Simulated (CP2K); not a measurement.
**AlI (iodoaluminum): PBE/DZVP-MOLOPT-SR-GTH (core potential)**

Aim: the vertical ionisation energy of AlI (iodoaluminum) at PBE/DZVP-MOLOPT-SR-GTH (core potential), from 2 runs. 

Program for the calculation: CP2K 2026.2.

### Step 1. The structure to begin with

AlI: 2 atoms, total charge 0, spin state singlet. As SMILES, `[Al][I]`. Geometry: the measured bond length.

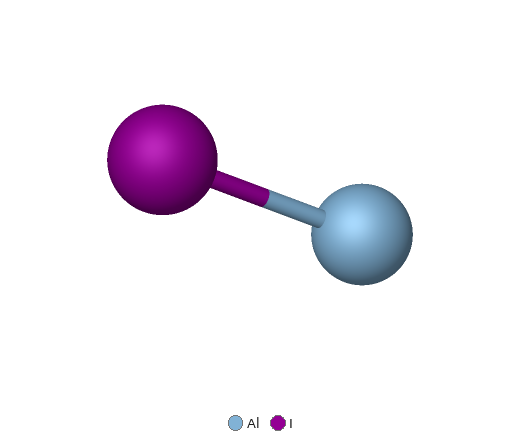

Viewed from a chosen angle; aluminium light blue, iodine purple.

### Step 2. A single-point energy at PBE/DZVP-MOLOPT-SR-GTH (core potential)

qs.inp reads:

```
&FORCE_EVAL
    METHOD QUICKSTEP
    &DFT
        BASIS_SET_FILE_NAME BASIS_MOLOPT
        POTENTIAL_FILE_NAME GTH_POTENTIALS
        &QS
            METHOD GPW
            EPS_DEFAULT 1.0E-10
        &END QS
        &MGRID
            CUTOFF 400
            REL_CUTOFF 50
            NGRIDS 4
        &END MGRID
        &POISSON
            PERIODIC NONE
            POISSON_SOLVER MULTIPOLE
        &END POISSON
        &SCF
            SCF_GUESS ATOMIC
            EPS_SCF 1.0E-06
            MAX_SCF 150
            ADDED_MOS 10
            &DIAGONALIZATION
                ALGORITHM STANDARD
            &END DIAGONALIZATION
            &MIXING
                METHOD BROYDEN_MIXING
                ALPHA 0.2
                NBUFFER 8
            &END MIXING
        &END SCF
        &XC
            &XC_FUNCTIONAL PBE
            &END XC_FUNCTIONAL
        &END XC
        &PRINT
            &MOMENTS
                PERIODIC F
                REFERENCE COM
                MAX_MOMENT 1
            &END MOMENTS
            &MO ON
                ENERGIES T
                OCCUPATION_NUMBERS T
                NDIGITS 6
                &EACH
                    QS_SCF 0
                &END EACH
                ADD_LAST NUMERIC
            &END MO
            &HIRSHFELD OFF
            &END HIRSHFELD
        &END PRINT
    &END DFT
    &SUBSYS
        &CELL
            ABC 7 7 9.5
            PERIODIC NONE
        &END CELL
        &COORD
            UNIT bohr
            Al     0.0000000     0.0000000     0.0000000
            I      0.0000000     0.0000000     4.7944279
        &END COORD
        &TOPOLOGY
            &CENTER_COORDINATES
            &END CENTER_COORDINATES
        &END TOPOLOGY
        &KIND Al
            BASIS_SET DZVP-MOLOPT-SR-GTH-q3
            POTENTIAL GTH-PBE-q3
        &END KIND
        &KIND I
            BASIS_SET DZVP-MOLOPT-SR-GTH-q7
            POTENTIAL GTH-PBE-q7
        &END KIND
    &END SUBSYS
&END FORCE_EVAL

&GLOBAL
    PROJECT_NAME qs
    RUN_TYPE ENERGY
    PRINT_LEVEL MEDIUM
&END GLOBAL
```

Launch:

```bash
$ OMP_NUM_THREADS=1 cp2k.psmp -i qs.inp -o qs.out
```

What it wrote:

```text
CP2K| version string:                                       CP2K version 2026.2
[...]
 GLOBAL| Method name                                                        CP2K
[...]
 GLOBAL| Run type                                                         ENERGY
[...]
 DFT| Spin restricted Kohn-Sham (RKS) calculation                            RKS
 DFT| Multiplicity                                                             1
[...]
 DFT| Charge                                                                   0
[...]
 FUNCTIONAL| PBE:
 QS| Method:                                                                 GPW
[...]
 QS| Density cutoff [a.u.]:                                                200.0
[...]
 QS| Relative density cutoff [a.u.]:                                        25.0
[...]
                             - Atoms:                                          2
[...]
                             - Spherical basis functions:                     26
[...]
 Number of electrons:                                                         10
[...]
     1 NoMix/Diag. 0.20E+00    0.6     0.46043386       -13.4550576701 -1.35E+01
[...]
    16 Broy./Diag. 0.20E+00    0.7     0.00000087       -13.5120986618 -3.81E-06
  *** SCF run converged in    16 steps ***
[...]
  Overlap energy of the core charge distribution:               0.00000000010922
  Self energy of the core charge distribution:                -30.32519011569190
  Core Hamiltonian energy:                                      5.99379344282604
  Hartree energy:                                              13.74377206778009
  Exchange-correlation energy:                                 -2.92447405678333
  Total energy:                                               -13.51209866175988
[...]
                     Mulliken Population Analysis
 #  Atom  Element  Kind  Atomic population                           Net charge
       1     Al       1          2.761237                              0.238763
       2     I        2          7.238763                             -0.238763
 # Total charge                             10.000000                 -0.000000
[...]
  Dipole moment [Debye]
    X=  0.2762638E-11 Y=  0.2762083E-11 Z= -0.1646631E+01  Total=      1.6466308
 ENERGY| Total FORCE_EVAL ( QS ) energy [hartree]            -13.512098661759881
[...]
```

Run time: 12 s. Hardware: 1 thread of Arm Neoverse V1, shared host; peak memory 0.78 GiB.

### Step 3. The doublet cation

molecule.xyz reads:

```xyz
2

Al     0.000000     0.000000     0.000000
I      0.000000     0.000000     2.537102
```

mol.inp reads:

```
&global
  project_name mol
  run_type ENERGY
  print_level MEDIUM
&end
&force_eval
  method QS
  &dft
    basis_set_file_name BASIS_MOLOPT
    potential_file_name GTH_POTENTIALS
    charge 1
    multiplicity 2
    uks T
    &qs
      method GPW
      eps_default 1.0E-10
    &end
    # real-space grids
    &mgrid
      cutoff 400
      rel_cutoff 50
      ngrids 4
    &end
    &poisson
      periodic NONE
      poisson_solver MULTIPOLE
    &end
    # self-consistent field
    &scf
      scf_guess ATOMIC
      eps_scf 1.0E-06
      max_scf 50
      &ot ON
        minimizer DIIS
        preconditioner FULL_ALL
      &end
      &outer_scf
        eps_scf 1.0E-06
        max_scf 5
      &end
    &end
    # functional
    &xc
      &xc_functional PBE
      &end
    &end
    # extra output
    &print
      &moments
        periodic F
        reference COM
        max_moment 1
      &end
      &mo_cubes
        nlumo 3
        nhomo -1
        write_cube F
      &end
      &hirshfeld OFF
      &end
    &end
  &end
  &subsys
    # vacuum box
    &cell
      abc [angstrom] 7 7 9.5
      periodic NONE
    &end
    &topology
      coord_file_name molecule.xyz
      coord_file_format XYZ
      &center_coordinates
      &end
    &end
    &kind Al
      basis_set DZVP-MOLOPT-SR-GTH-q3
      potential GTH-PBE-q3
    &end
    &kind I
      basis_set DZVP-MOLOPT-SR-GTH-q7
      potential GTH-PBE-q7
    &end
  &end
&end
```

Launch:

```bash
$ OMP_NUM_THREADS=1 cp2k.psmp mol.inp > mol.out
```

What it wrote:

```text
CP2K| version string:                                       CP2K version 2026.2
[...]
 GLOBAL| Method name                                                        CP2K
[...]
 GLOBAL| Run type                                                         ENERGY
[...]
 DFT| Spin unrestricted (spin-polarized) Kohn-Sham calculation               UKS
 DFT| Multiplicity                                                             2
[...]
 DFT| Charge                                                                   1
[...]
 FUNCTIONAL| PBE:
 QS| Method:                                                                 GPW
[...]
 QS| Density cutoff [a.u.]:                                                200.0
[...]
 QS| Relative density cutoff [a.u.]:                                        25.0
[...]
                             - Atoms:                                          2
[...]
                             - Spherical basis functions:                     26
[...]
 Number of electrons:                                                          5
[...]
     1 OT DIIS     0.15E+00    1.0     0.14708672       -12.7889181510 -1.28E+01
[...]
    26 OT DIIS     0.15E+00    1.1     0.00000095       -13.1995143246 -2.98E-10
  *** SCF run converged in    26 steps ***
[...]
  Overlap energy of the core charge distribution:               0.00000000010922
  Self energy of the core charge distribution:                -30.32519011569190
  Core Hamiltonian energy:                                      5.68572039502265
  Hartree energy:                                              14.11821432490064
  Exchange-correlation energy:                                 -2.67825892893348
  Total energy:                                               -13.19951432459288
[...]
                     Mulliken Population Analysis
 #  Atom  Element  Kind  Atomic population (alpha,beta) Net charge  Spin moment
       1     Al       1         1.433826     0.762795     0.803379     0.671032
       2     I        2         3.566174     3.237205     0.196621     0.328968
 # Total charge and spin        5.000000     4.000000     1.000000     1.000000
[...]
  Dipole moment [Debye]
    X= -0.2239434E-04 Y=  0.2604527E-04 Z= -0.7485899E+01  Total=      7.4858985
[...]
 HOMO - LUMO gap [eV] :    0.935932
 ENERGY| Total FORCE_EVAL ( QS ) energy [hartree]            -13.199514324592879
[...]
```

It took 28 s on 1 thread of Arm Neoverse V1, shared host; peak memory 0.58 GiB.

### Step 4. Outcome

At PBE/DZVP-MOLOPT-SR-GTH (core potential):

| quantity | value |
| --- | --- |
| singlet AlI: total energy | -13.51210 Eh |
| singlet AlI: dipole moment | 1.65 D |
| singlet AlI: HOMO energy | -5.53 eV |
| singlet AlI: LUMO energy | -2.23 eV |
| singlet AlI: HOMO–LUMO gap | 3.30 eV |
| doublet cation: total energy | -13.19951 Eh |
| doublet cation: HOMO energy (highest over α and β) | -12.22 eV |
| doublet cation: LUMO energy (lowest over α and β) | -11.28 eV |
| doublet cation: ⟨S²⟩ | 0.756 |
| vertical ionisation energy (to the doublet cation) | 8.506 eV |

**Reading.** Removing an electron at fixed nuclei costs 8.51 eV (196 kcal/mol). The negative HOMO energy of the first species, 5.53 eV, lies 2.98 eV below that difference.
